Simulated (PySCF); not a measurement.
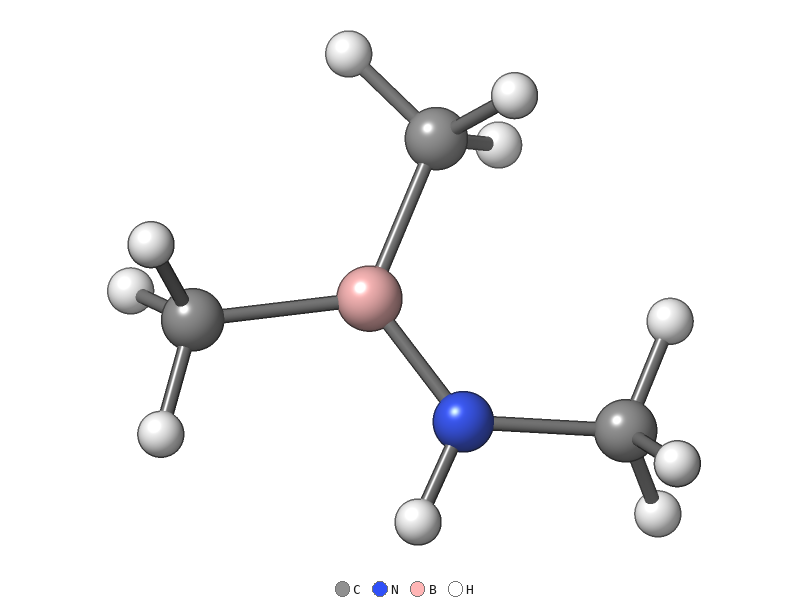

The computed structure is the end point of a GFN2-xTB optimisation. No frequency run is at hand to confirm it as a minimum. Method: B3LYP/pcJ-1, gas phase (PySCF 2.14.0).

What does the calculation give?

The species is C3H10BN (`CNB(C)C`).
- dipole moment: 1.65 D
- HOMO energy (Kohn–Sham orbital): −7.16 eV
- LUMO energy (Kohn–Sham orbital): 1.09 eV
- HOMO–LUMO gap: 8.25 eV

The geometry is semi-empirical. Around B such bond lengths and angles can be off by a tenth of an ångström or more and by several degrees, and values that hang on the shape move with them.

Run time: the B3LYP/pcJ-1 indirect spin-spin coupling run behind this (15 atoms in its input) needed 32 s of wall time on one thread (processor not recorded).
